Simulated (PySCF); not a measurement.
# C3H6O2Si: core binding energies at several levels of theory, part 4 of 4

PySCF 2.14.0. Atoms count from 0.

## (8) Core-electron binding energies: SCAN, X2C

What the job is given:

```
{"job": {"kind": "xps", "basis": "def2-TZVP"}, "charge": 0, "multiplicity": 1}
C     -1.793029    -0.549064    -0.120933
C     -1.616965     0.758195     0.114032
O     -0.437166     1.362089     0.403995
Si     0.981408     0.463393     0.285266
O      0.521328    -1.119759     0.411170
C     -0.718366    -1.593968    -0.070308
H     -2.805071    -0.889524    -0.352972
H     -2.453714     1.462953     0.088061
H      1.873542     0.807330     1.416946
H      1.616441     0.766538    -1.027164
H     -1.036128    -2.417360     0.593950
H     -0.579545    -2.047112    -1.072310
```

With the program's defaults for keys left out, this is: delta-SCF UKS SCAN, def2-TZVP on the ionised atom, pcseg-1 elsewhere, spin-free X2C.

What it wrote:

```text
ground state, core basis on atom 0 (C), 135 functions
  cycle   1  E = -558.30990994  |g| = 8.08e-01
  cycle   2  E = -558.04341232  |g| = 1.42e+00
  cycle   3  E = -558.43055958  |g| = 1.69e-01
  cycle   4  E = -558.43529126  |g| = 8.83e-02
  cycle   5  E = -558.43708769  |g| = 3.39e-02
  cycle   6  E = -558.43736758  |g| = 1.01e-02
  cycle   7  E = -558.43738747  |g| = 3.28e-03
  cycle   8  E = -558.43739041  |g| = 8.36e-04
  cycle   9  E = -558.43738851  |g| = 1.63e-04
  E(ground) = -558.48295394 Eh
hole in C 1s of atom 0
  cycle   1  E = -547.19480090  |g| = 1.48e+00
  cycle   2  E = -546.12985555  |g| = 1.94e+00
  cycle   3  E = -547.56564045  |g| = 6.66e-01
  cycle   4  E = -547.69431024  |g| = 3.98e-01
  cycle   5  E = -547.75301419  |g| = 9.09e-02
  cycle   6  E = -547.75528440  |g| = 5.53e-02
  cycle   7  E = -547.75647064  |g| = 5.94e-03
  cycle   8  E = -547.75651533  |g| = 3.48e-03
  cycle   9  E = -547.75653270  |g| = 3.13e-03
  cycle  10  E = -547.75654200  |g| = 1.10e-03
  cycle  11  E = -547.75654376  |g| = 5.04e-04
  cycle  12  E = -547.75654398  |g| = 1.77e-04
  E(ion) = -547.80098707 Eh   <S^2> = 0.7836   hole on atom = 1.000   binding energy = 290.671 eV
ground state, core basis on atom 1 (C), 135 functions
  cycle   1  E = -558.43870560  |g| = 2.79e-02
  cycle   2  E = -558.43804866  |g| = 5.64e-02
  cycle   3  E = -558.43888194  |g| = 8.99e-03
  cycle   4  E = -558.43889920  |g| = 3.16e-03
  cycle   5  E = -558.43890232  |g| = 9.28e-04
  cycle   6  E = -558.43890308  |g| = 3.31e-04
  E(ground) = -558.48421413 Eh
hole in C 1s of atom 1
  cycle   1  E = -547.13283275  |g| = 1.47e+00
  cycle   2  E = -545.54047763  |g| = 2.15e+00
  cycle   3  E = -547.52415900  |g| = 5.87e-01
  cycle   4  E = -547.61854056  |g| = 4.24e-01
  cycle   5  E = -547.68328221  |g| = 1.27e-01
  cycle   6  E = -547.68979766  |g| = 3.37e-02
  cycle   7  E = -547.69037511  |g| = 1.49e-02
  cycle   8  E = -547.69052441  |g| = 1.22e-02
  cycle   9  E = -547.69067567  |g| = 5.08e-03
  cycle  10  E = -547.69076874  |g| = 3.47e-03
  cycle  11  E = -547.69079225  |g| = 1.24e-03
  cycle  12  E = -547.69079473  |g| = 5.83e-04
  cycle  13  E = -547.69079371  |g| = 3.65e-04
  E(ion) = -547.73494468 Eh   <S^2> = 0.8242   hole on atom = 1.000   binding energy = 292.503 eV
ground state, core basis on atom 2 (O), 135 functions
  cycle   1  E = -558.46457994  |g| = 5.95e-02
  cycle   2  E = -558.46139871  |g| = 1.34e-01
  cycle   3  E = -558.46523655  |g| = 1.14e-02
  cycle   4  E = -558.46526689  |g| = 4.58e-03
  cycle   5  E = -558.46527012  |g| = 1.09e-03
  cycle   6  E = -558.46527239  |g| = 3.60e-04
  E(ground) = -558.50738917 Eh
hole in O 1s of atom 2
  cycle   1  E = -537.84248367  |g| = 2.14e+00
  cycle   2  E = -537.09546921  |g| = 2.13e+00
  cycle   3  E = -538.36728523  |g| = 7.50e-01
  cycle   4  E = -538.50897713  |g| = 5.05e-01
  cycle   5  E = -538.64423503  |g| = 8.12e-02
  cycle   6  E = -538.64660449  |g| = 2.76e-02
  cycle   7  E = -538.64693222  |g| = 1.16e-02
  cycle   8  E = -538.64697280  |g| = 6.51e-03
  cycle   9  E = -538.64699756  |g| = 1.76e-03
  cycle  10  E = -538.64700442  |g| = 1.29e-03
  cycle  11  E = -538.64701105  |g| = 1.06e-03
  cycle  12  E = -538.64701911  |g| = 7.72e-04
  cycle  13  E = -538.64702488  |g| = 4.01e-04
  E(ion) = -538.69085916 Eh   <S^2> = 0.7654   hole on atom = 1.000   binding energy = 539.235 eV
ground state, core basis on atom 3 (Si), 137 functions
  cycle   1  E = -558.47206887  |g| = 1.15e-01
  cycle   2  E = -558.46701642  |g| = 1.98e-01
  cycle   3  E = -558.47394352  |g| = 3.54e-02
  cycle   4  E = -558.47422993  |g| = 9.60e-03
  cycle   5  E = -558.47425147  |g| = 2.17e-03
  cycle   6  E = -558.47425328  |g| = 5.56e-04
  cycle   7  E = -558.47425470  |g| = 2.73e-04
  E(ground) = -558.47852468 Eh
hole in Si 1s of atom 3
  cycle   1  E = -489.48567669  |g| = 2.95e+00
  cycle   2  E = -488.34513959  |g| = 2.12e+00
  cycle   3  E = -487.63252039  |g| = 1.84e+00
  cycle   4  E = -490.33243352  |g| = 3.66e-01
  cycle   5  E = -490.36871579  |g| = 2.97e-01
  cycle   6  E = -490.40198302  |g| = 1.05e-01
  cycle   7  E = -490.40679496  |g| = 3.28e-02
  cycle   8  E = -490.40707015  |g| = 2.22e-02
  cycle   9  E = -490.40725634  |g| = 6.19e-03
  cycle  10  E = -490.40727053  |g| = 3.35e-03
  cycle  11  E = -490.40727563  |g| = 4.42e-04
  E(ion) = -490.41870150 Eh   <S^2> = 0.7518   hole on atom = 1.000   binding energy = 1852.002 eV
hole in Si 2p of atom 3
  cycle   1  E = -554.16376631  |g| = 1.18e+00
  cycle   2  E = -553.02099671  |g| = 1.52e+00
  cycle   3  E = -554.23098080  |g| = 6.20e-01
  cycle   4  E = -554.45809538  |g| = 1.41e-01
  cycle   5  E = -554.45749637  |g| = 1.64e-01
  cycle   6  E = -554.46813408  |g| = 5.49e-02
  cycle   7  E = -554.46961551  |g| = 1.55e-02
  cycle   8  E = -554.46971201  |g| = 5.68e-03
  cycle   9  E = -554.46972442  |g| = 1.31e-03
  cycle  10  E = -554.46972457  |g| = 7.75e-04
  cycle  11  E = -554.46972431  |g| = 1.00e-04
  E(ion) = -554.48553369 Eh   <S^2> = 0.7512   hole on atom = 1.003   binding energy = 108.655 eV
  2p3/2 = 108.388 eV   2p1/2 = 109.004 eV
ground state, core basis on atom 4 (O), 135 functions
  cycle   1  E = -558.46421037  |g| = 5.73e-02
  cycle   2  E = -558.46286606  |g| = 1.03e-01
  cycle   3  E = -558.46477547  |g| = 9.47e-03
  cycle   4  E = -558.46479007  |g| = 4.03e-03
  cycle   5  E = -558.46479370  |g| = 1.89e-03
  cycle   6  E = -558.46479353  |g| = 4.02e-04
  E(ground) = -558.50726187 Eh
hole in O 1s of atom 4
  cycle   1  E = -537.85735184  |g| = 2.14e+00
  cycle   2  E = -536.84647182  |g| = 2.21e+00
  cycle   3  E = -538.39817176  |g| = 7.52e-01
  cycle   4  E = -538.55261631  |g| = 4.76e-01
  cycle   5  E = -538.63137404  |g| = 2.24e-01
  cycle   6  E = -538.65424073  |g| = 5.47e-02
  cycle   7  E = -538.65562751  |g| = 9.44e-03
  cycle   8  E = -538.65564339  |g| = 8.61e-03
  cycle   9  E = -538.65568003  |g| = 1.60e-03
  cycle  10  E = -538.65568294  |g| = 6.63e-04
  cycle  11  E = -538.65568444  |g| = 4.43e-04
  E(ion) = -538.69947865 Eh   <S^2> = 0.7619   hole on atom = 1.000   binding energy = 538.997 eV
ground state, core basis on atom 5 (C), 135 functions
  cycle   1  E = -558.43607685  |g| = 8.64e-02
  cycle   2  E = -558.43257237  |g| = 1.62e-01
  cycle   3  E = -558.43738860  |g| = 6.56e-03
  cycle   4  E = -558.43739488  |g| = 3.05e-03
  cycle   5  E = -558.43739729  |g| = 8.97e-04
  cycle   6  E = -558.43739990  |g| = 4.64e-04
  E(ground) = -558.48197517 Eh
hole in C 1s of atom 5
  cycle   1  E = -547.12766472  |g| = 1.47e+00
  cycle   2  E = -545.01029793  |g| = 2.32e+00
  cycle   3  E = -547.36179418  |g| = 8.07e-01
  cycle   4  E = -547.56221454  |g| = 5.13e-01
  cycle   5  E = -547.66263386  |g| = 1.30e-01
  cycle   6  E = -547.66650110  |g| = 9.19e-02
  cycle   7  E = -547.66991530  |g| = 1.29e-02
  cycle   8  E = -547.66999965  |g| = 5.90e-03
  cycle   9  E = -547.67002196  |g| = 3.87e-03
  cycle  10  E = -547.67003356  |g| = 1.74e-03
  cycle  11  E = -547.67003874  |g| = 9.14e-04
  cycle  12  E = -547.67003957  |g| = 4.17e-04
  E(ion) = -547.71381954 Eh   <S^2> = 0.7717   hole on atom = 1.000   binding energy = 293.016 eV
```

Run time: 42 s. Hardware: 1 thread of Arm Neoverse V1, shared host; peak memory 0.6 GiB.

The holes in one table. −ε is the ground-state orbital energy:

```
       hole  stands for                                       environment  ΔSCF (eV; 2p as the shell's mean)  −ε (eV)   ⟨S²⟩
  C1s on C0          C0     β carbon of an enol-ether or enamine type C=C                             290.67    273.5  0.784
  C1s on C1          C1                      alkene carbon bearing oxygen                             292.50    275.3  0.824
  O1s on O2          O2      oxygen bonded to C, Si, in a 6-membered ring                             539.24    517.1  0.765
Si1s on Si3         Si3  silicon bonded to 2 O, 2 H, in a 6-membered ring                            1852.00   1795.5  0.752
Si2p on Si3         Si3  silicon bonded to 2 O, 2 H, in a 6-membered ring                             108.59     97.3  0.751
  O1s on O4          O4      oxygen bonded to C, Si, in a 6-membered ring                             539.00    516.7  0.762
  C1s on C5          C5                       allylic sp3 CH2 bonded to O                             293.02    275.4  0.772
```

With the spin-orbit splitting: Si3 2p3/2 108.39, 2p1/2 109.00 eV. The table gives each 2p level as the mean over the whole 2p shell (two parts 2p3/2, one part 2p1/2), which differs a little from the single hole in the log.

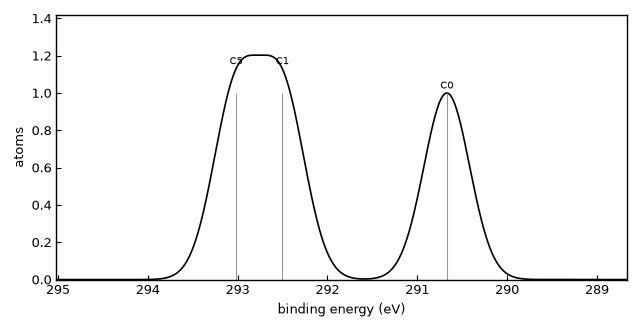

The C1s photoelectron lines, weighted by the number of atoms. Lines are broadened to a width of 0.60 eV (Gaussian).

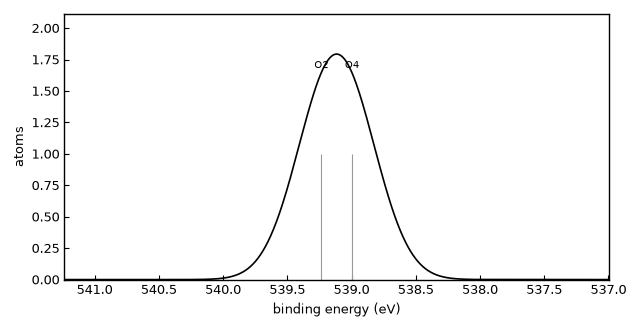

The O1s photoelectron lines, weighted by the number of atoms. Lines are broadened to a width of 0.60 eV (Gaussian).

## (9) Core holes by ΔSCF: SCAN, non-relativistic

The job, as its differences from that of step 8:

```diff
@@ -1,2 +1,2 @@
-{"job": {"kind": "xps", "basis": "def2-TZVP"}, "charge": 0, "multiplicity": 1}
+{"job": {"kind": "xps", "x2c": false}, "charge": 0, "multiplicity": 1}
 C     -1.793029    -0.549064    -0.120933
```

With the program's defaults for keys left out, this is: delta-SCF UKS SCAN, pcX-2 on the ionised atom, pcseg-1 elsewhere, non-relativistic.

What it wrote:

```text
ground state, core basis on atom 0 (C), 149 functions
  cycle   1  E = -557.61755439  |g| = 8.05e-01
  cycle   2  E = -557.35894523  |g| = 1.41e+00
  cycle   3  E = -557.73669084  |g| = 1.67e-01
  cycle   4  E = -557.74112644  |g| = 9.05e-02
  cycle   5  E = -557.74299147  |g| = 3.42e-02
  cycle   6  E = -557.74327205  |g| = 1.03e-02
  cycle   7  E = -557.74329302  |g| = 3.25e-03
  cycle   8  E = -557.74329597  |g| = 8.50e-04
  cycle   9  E = -557.74329431  |g| = 1.60e-04
  E(ground) = -557.78852407 Eh
hole in C 1s of atom 0
  cycle   1  E = -546.50282086  |g| = 1.51e+00
  cycle   2  E = -545.39214329  |g| = 2.09e+00
  cycle   3  E = -546.92615672  |g| = 6.10e-01
  cycle   4  E = -547.00251090  |g| = 4.48e-01
  cycle   5  E = -547.07827229  |g| = 9.03e-02
  cycle   6  E = -547.08026911  |g| = 5.58e-02
  cycle   7  E = -547.08144038  |g| = 7.81e-03
  cycle   8  E = -547.08148533  |g| = 3.43e-03
  cycle   9  E = -547.08149452  |g| = 2.93e-03
  cycle  10  E = -547.08150402  |g| = 9.80e-04
  cycle  11  E = -547.08150426  |g| = 4.50e-04
  E(ion) = -547.12596785 Eh   <S^2> = 0.7833   hole on atom = 1.000   binding energy = 290.143 eV
ground state, core basis on atom 1 (C), 149 functions
  cycle   1  E = -557.74481873  |g| = 4.35e-02
  cycle   2  E = -557.74442313  |g| = 4.46e-02
  cycle   3  E = -557.74470933  |g| = 3.04e-02
  cycle   4  E = -557.74493782  |g| = 7.13e-03
  cycle   5  E = -557.74494853  |g| = 1.27e-03
  cycle   6  E = -557.74494937  |g| = 4.26e-04
  E(ground) = -557.78998263 Eh
hole in C 1s of atom 1
  cycle   1  E = -546.44010597  |g| = 1.51e+00
  cycle   2  E = -544.76492277  |g| = 2.33e+00
  cycle   3  E = -546.87571742  |g| = 5.43e-01
  cycle   4  E = -546.92873580  |g| = 4.60e-01
  cycle   5  E = -547.00823161  |g| = 1.22e-01
  cycle   6  E = -547.01388642  |g| = 3.59e-02
  cycle   7  E = -547.01442976  |g| = 1.99e-02
  cycle   8  E = -547.01464177  |g| = 1.21e-02
  cycle   9  E = -547.01476547  |g| = 4.87e-03
  cycle  10  E = -547.01485146  |g| = 3.20e-03
  cycle  11  E = -547.01487492  |g| = 1.29e-03
  cycle  12  E = -547.01487612  |g| = 6.61e-04
  cycle  13  E = -547.01487609  |g| = 3.57e-04
  E(ion) = -547.05916047 Eh   <S^2> = 0.8241   hole on atom = 1.000   binding energy = 292.001 eV
ground state, core basis on atom 2 (O), 149 functions
  cycle   1  E = -557.77269334  |g| = 7.02e-02
  cycle   2  E = -557.77026095  |g| = 1.17e-01
  cycle   3  E = -557.77306858  |g| = 2.69e-02
  cycle   4  E = -557.77321377  |g| = 9.37e-03
  cycle   5  E = -557.77323360  |g| = 2.07e-03
  cycle   6  E = -557.77323696  |g| = 4.14e-04
  E(ground) = -557.81518213 Eh
hole in O 1s of atom 2
  cycle   1  E = -537.16545355  |g| = 2.23e+00
  cycle   2  E = -536.38086036  |g| = 2.36e+00
  cycle   3  E = -537.77014337  |g| = 6.77e-01
  cycle   4  E = -537.83323419  |g| = 5.44e-01
  cycle   5  E = -537.99233270  |g| = 7.08e-02
  cycle   6  E = -537.99401063  |g| = 2.54e-02
  cycle   7  E = -537.99430598  |g| = 1.00e-02
  cycle   8  E = -537.99434047  |g| = 5.69e-03
  cycle   9  E = -537.99435787  |g| = 1.94e-03
  cycle  10  E = -537.99436385  |g| = 1.24e-03
  cycle  11  E = -537.99436996  |g| = 1.03e-03
  cycle  12  E = -537.99437747  |g| = 7.56e-04
  cycle  13  E = -537.99438381  |g| = 4.13e-04
  E(ion) = -538.03789828 Eh   <S^2> = 0.7658   hole on atom = 1.000   binding energy = 538.167 eV
ground state, core basis on atom 3 (Si), 160 functions
  cycle   1  E = -557.78955359  |g| = 9.75e-02
  cycle   2  E = -557.78526232  |g| = 1.78e-01
  cycle   3  E = -557.79103027  |g| = 2.65e-02
  cycle   4  E = -557.79119438  |g| = 9.51e-03
  cycle   5  E = -557.79121654  |g| = 3.65e-03
  cycle   6  E = -557.79121836  |g| = 5.91e-04
  cycle   7  E = -557.79121909  |g| = 3.15e-04
  E(ground) = -557.79619249 Eh
hole in Si 1s of atom 3
  cycle   1  E = -488.99058134  |g| = 4.32e+00
  cycle   2  E = -487.84676835  |g| = 2.50e+00
  cycle   3  E = -486.47048918  |g| = 1.98e+00
  cycle   4  E = -489.91393602  |g| = 4.55e-01
  cycle   5  E = -489.97822790  |g| = 3.26e-01
  cycle   6  E = -490.01426344  |g| = 1.67e-01
  cycle   7  E = -490.02566753  |g| = 4.65e-02
  cycle   8  E = -490.02631081  |g| = 2.61e-02
  cycle   9  E = -490.02658422  |g| = 5.51e-03
  cycle  10  E = -490.02659716  |g| = 3.12e-03
  cycle  11  E = -490.02660102  |g| = 5.20e-04
  cycle  12  E = -490.02660028  |g| = 1.53e-04
  E(ion) = -490.03758425 Eh   <S^2> = 0.7521   hole on atom = 1.000   binding energy = 1843.806 eV
hole in Si 2p of atom 3
  cycle   1  E = -553.48453302  |g| = 1.23e+00
  cycle   2  E = -552.35232997  |g| = 1.59e+00
  cycle   3  E = -553.57053253  |g| = 6.09e-01
  cycle   4  E = -553.78544467  |g| = 1.36e-01
  cycle   5  E = -553.78275625  |g| = 1.68e-01
  cycle   6  E = -553.79404627  |g| = 5.41e-02
  cycle   7  E = -553.79547971  |g| = 1.53e-02
  cycle   8  E = -553.79557099  |g| = 6.39e-03
  cycle   9  E = -553.79558676  |g| = 1.44e-03
  cycle  10  E = -553.79558662  |g| = 7.75e-04
  cycle  11  E = -553.79558706  |g| = 1.17e-04
  E(ion) = -553.81088404 Eh   <S^2> = 0.7515   hole on atom = 1.003   binding energy = 108.446 eV
  2p3/2 = 108.180 eV   2p1/2 = 108.801 eV
ground state, core basis on atom 4 (O), 149 functions
  cycle   1  E = -557.77243823  |g| = 6.51e-02
  cycle   2  E = -557.77177000  |g| = 7.50e-02
  cycle   3  E = -557.77264677  |g| = 2.95e-02
  cycle   4  E = -557.77278421  |g| = 8.24e-03
  cycle   5  E = -557.77280053  |g| = 3.79e-03
  cycle   6  E = -557.77280305  |g| = 3.89e-04
  E(ground) = -557.81510139 Eh
hole in O 1s of atom 4
  cycle   1  E = -537.18027019  |g| = 2.22e+00
  cycle   2  E = -536.12774956  |g| = 2.45e+00
  cycle   3  E = -537.79455874  |g| = 6.83e-01
  cycle   4  E = -537.88465983  |g| = 5.08e-01
  cycle   5  E = -537.98186555  |g| = 2.12e-01
  cycle   6  E = -538.00218942  |g| = 5.20e-02
  cycle   7  E = -538.00342308  |g| = 1.04e-02
  cycle   8  E = -538.00344609  |g| = 8.49e-03
  cycle   9  E = -538.00348159  |g| = 1.63e-03
  cycle  10  E = -538.00348471  |g| = 6.41e-04
  cycle  11  E = -538.00348658  |g| = 4.36e-04
  E(ion) = -538.04684187 Eh   <S^2> = 0.7627   hole on atom = 1.000   binding energy = 537.922 eV
ground state, core basis on atom 5 (C), 149 functions
  cycle   1  E = -557.74211288  |g| = 9.26e-02
  cycle   2  E = -557.73871267  |g| = 1.59e-01
  cycle   3  E = -557.74336952  |g| = 1.15e-02
  cycle   4  E = -557.74339153  |g| = 5.28e-03
  cycle   5  E = -557.74339650  |g| = 1.43e-03
  cycle   6  E = -557.74339781  |g| = 2.65e-04
  E(ground) = -557.78773764 Eh
hole in C 1s of atom 5
  cycle   1  E = -546.43492468  |g| = 1.50e+00
  cycle   2  E = -544.22589389  |g| = 2.50e+00
  cycle   3  E = -546.72177869  |g| = 7.64e-01
  cycle   4  E = -546.87726355  |g| = 5.33e-01
  cycle   5  E = -546.98515783  |g| = 1.36e-01
  cycle   6  E = -546.98945195  |g| = 9.07e-02
  cycle   7  E = -546.99274140  |g| = 1.39e-02
  cycle   8  E = -546.99282833  |g| = 7.10e-03
  cycle   9  E = -546.99285876  |g| = 3.85e-03
  cycle  10  E = -546.99286841  |g| = 1.94e-03
  cycle  11  E = -546.99287476  |g| = 9.44e-04
  cycle  12  E = -546.99287663  |g| = 4.75e-04
  E(ion) = -547.03662146 Eh   <S^2> = 0.7734   hole on atom = 1.000   binding energy = 292.553 eV
```

Run time: 42 s. Hardware: 1 thread of Arm Neoverse V1, shared host; peak memory 0.61 GiB.

Binding energies by hole, beside the orbital energy of the ground state; the difference holds orbital relaxation and, for a density functional, its self-interaction error:

```
       hole  stands for                                       environment  ΔSCF (eV; 2p as the shell's mean)  −ε (eV)   ⟨S²⟩
  C1s on C0          C0     β carbon of an enol-ether or enamine type C=C                             290.14    273.5  0.783
  C1s on C1          C1                      alkene carbon bearing oxygen                             292.00    275.3  0.824
  O1s on O2          O2      oxygen bonded to C, Si, in a 6-membered ring                             538.17    516.8  0.766
Si1s on Si3         Si3  silicon bonded to 2 O, 2 H, in a 6-membered ring                            1843.81   1790.4  0.752
Si2p on Si3         Si3  silicon bonded to 2 O, 2 H, in a 6-membered ring                             108.39     97.3  0.751
  O1s on O4          O4      oxygen bonded to C, Si, in a 6-membered ring                             537.92    516.4  0.763
  C1s on C5          C5                       allylic sp3 CH2 bonded to O                             292.55    275.4  0.773
```

With the spin-orbit splitting: Si3 2p3/2 108.18, 2p1/2 108.80 eV. The table gives each 2p level as the mean over the whole 2p shell (two parts 2p3/2, one part 2p1/2), which differs a little from the single hole in the log.

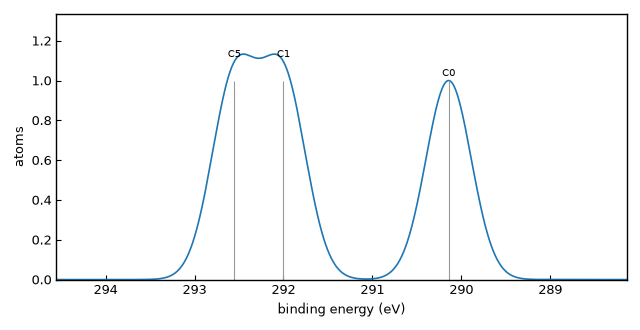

The C1s photoelectron lines, weighted by the number of atoms. Lines are broadened to a width of 0.60 eV (Gaussian).

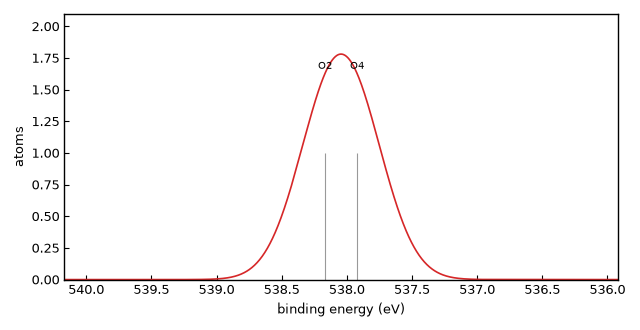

The O1s photoelectron lines, weighted by the number of atoms. Lines are broadened to a width of 0.60 eV (Gaussian).

## (10) What came out

The summary covers parts 1 to 4.

| quantity | value |
| --- | --- |
| C1s binding energies, SCAN/pcX-2 | C5 292.65, C1 292.10, C0 290.24 eV |
| O1s binding energies, SCAN/pcX-2 | O2 538.55, O4 538.30 eV |
| Si1s binding energies, SCAN/pcX-2 | Si3 1848.15 eV |
| Si2p binding energies, SCAN/pcX-2 | Si3 108.34 eV |
| C1s binding energies, B3LYP/pcX-2 | C5 292.70, C1 292.20, C0 290.36 eV |
| O1s binding energies, B3LYP/pcX-2 | O2 538.30, O4 538.05 eV |
| Si1s binding energies, B3LYP/pcX-2 | Si3 1846.85 eV |
| Si2p binding energies, B3LYP/pcX-2 | Si3 108.34 eV |
| C1s binding energies, PBE0/pcX-2 | C5 292.15, C1 291.65, C0 289.83 eV |
| O1s binding energies, PBE0/pcX-2 | O2 537.85, O4 537.60 eV |
| Si1s binding energies, PBE0/pcX-2 | Si3 1845.98 eV |
| Si2p binding energies, PBE0/pcX-2 | Si3 107.99 eV |
| C1s binding energies, PBE/pcX-2 | C5 291.70, C1 291.15, C0 289.40 eV |
| O1s binding energies, PBE/pcX-2 | O2 537.56, O4 537.32 eV |
| Si1s binding energies, PBE/pcX-2 | Si3 1844.74 eV |
| Si2p binding energies, PBE/pcX-2 | Si3 107.59 eV |
| C1s binding energies, HF/pcX-2 (standing for 2 of 3 atoms) | C5 292.63, C0 290.06 eV |
| O1s binding energies, HF/pcX-2 | O2 537.85, O4 537.54 eV |
| Si1s binding energies, HF/pcX-2 | Si3 1849.26 eV |
| Si2p binding energies, HF/pcX-2 | Si3 107.94 eV |
| C1s binding energies, SCAN/pcX-1 | C5 292.66, C1 292.15, C0 290.27 eV |
| O1s binding energies, SCAN/pcX-1 | O2 538.68, O4 538.42 eV |
| Si1s binding energies, SCAN/pcX-1 | Si3 1848.35 eV |
| Si2p binding energies, SCAN/pcX-1 | Si3 108.66 eV |
| C1s binding energies, SCAN/def2-TZVP | C5 293.02, C1 292.50, C0 290.67 eV |
| O1s binding energies, SCAN/def2-TZVP | O2 539.24, O4 539.00 eV |
| Si1s binding energies, SCAN/def2-TZVP | Si3 1852.00 eV |
| Si2p binding energies, SCAN/def2-TZVP | Si3 108.59 eV |
| C1s binding energies, SCAN/pcX-2, non-relativistic | C5 292.55, C1 292.00, C0 290.14 eV |
| O1s binding energies, SCAN/pcX-2, non-relativistic | O2 538.17, O4 537.92 eV |
| Si1s binding energies, SCAN/pcX-2, non-relativistic | Si3 1843.81 eV |
| Si2p binding energies, SCAN/pcX-2, non-relativistic | Si3 108.39 eV |

Single values in the summary come from the first sound run of each kind (SCAN/pcX-2), which need not be the best level. At B3LYP/pcX-2: The C1s levels kept as sound span 2.34 eV, from C0 (β carbon of an enol-ether or enamine type C=C) up to C5 (allylic sp3 CH2 bonded to O). At PBE0/pcX-2: C5 (allylic sp3 CH2 bonded to O) binds its C1s electron 2.33 eV more tightly than C0 (β carbon of an enol-ether or enamine type C=C). At PBE0/pcX-2: O2 (oxygen bonded to C, Si, in a 6-membered ring) binds its O1s electron 0.26 eV more tightly than O4 (oxygen bonded to C, Si, in a 6-membered ring). At PBE/pcX-2: O2 (oxygen bonded to C, Si, in a 6-membered ring) binds its O1s electron 0.24 eV more tightly than O4 (oxygen bonded to C, Si, in a 6-membered ring). At HF/pcX-2: O2 (oxygen bonded to C, Si, in a 6-membered ring) binds its O1s electron 0.31 eV more tightly than O4 (oxygen bonded to C, Si, in a 6-membered ring). At SCAN/pcX-1: The O1s levels kept as sound span 0.26 eV, from O4 (oxygen bonded to C, Si, in a 6-membered ring) up to O2 (oxygen bonded to C, Si, in a 6-membered ring). At SCAN/pcX-2, non-relativistic: The C1s levels kept as sound span 2.41 eV, from C0 (β carbon of an enol-ether or enamine type C=C) up to C5 (allylic sp3 CH2 bonded to O). O2 (oxygen bonded to C, Si, in a 6-membered ring) binds its O1s electron 0.25 eV more tightly than O4 (oxygen bonded to C, Si, in a 6-membered ring).
